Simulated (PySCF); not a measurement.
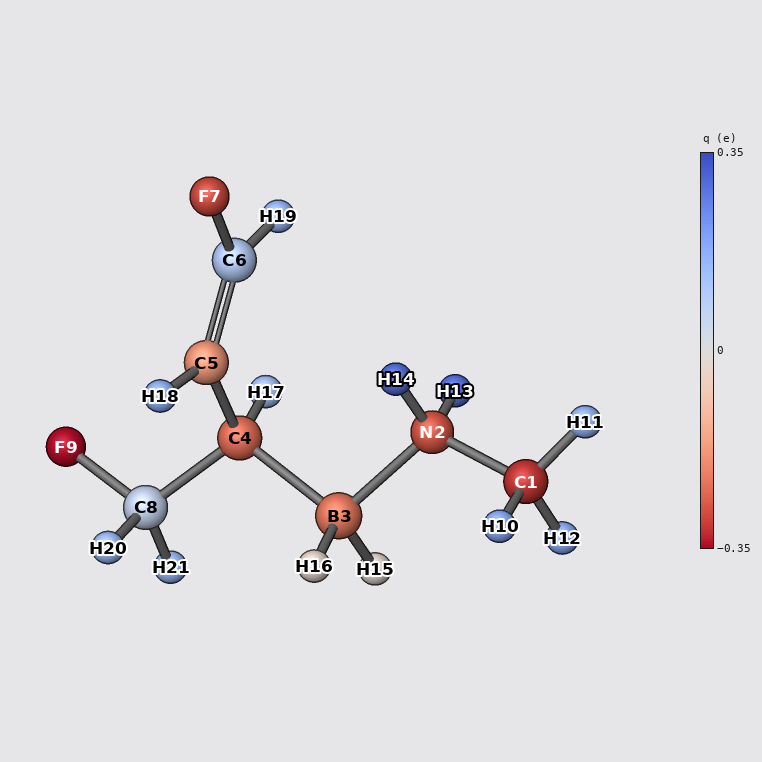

Atoms are coloured by their IAO charges. The computed structure is the end point of a GFN2-xTB optimisation. No frequency run is at hand to confirm it as a minimum. Properties computed with PBE0/pcSseg-1, gas phase (PySCF 2.14.0).

**Which atom carries the highest charge (most positive or least negative)?**

H14 (0.29 e).

**And the lowest?**

F9 (−0.34 e).

Give the IAO charges atom by atom.

```
atom  value (e)
  C1      −0.31
  N2      −0.27
  B3      −0.22
  C4      −0.24
  C5      −0.17
  C6       0.09
  F7      −0.29
  C8       0.06
  F9      −0.34
 H10       0.17
 H11       0.15
 H12       0.17
 H13       0.28
 H14       0.29
 H15      −0.02
 H16      −0.02
 H17       0.12
 H18       0.16
 H19       0.14
 H20       0.13
 H21       0.14
```

The geometry is semi-empirical. Around B such bond lengths and angles can be off by a tenth of an ångström or more and by several degrees, and values that hang on the shape move with them.

The PBE0/pcSseg-1 NMR shielding run behind this (21 atoms in its input) took 54 s of wall time on one thread of Arm Neoverse V1, with a peak memory of 1 GiB. The host was shared, so the time is rough.
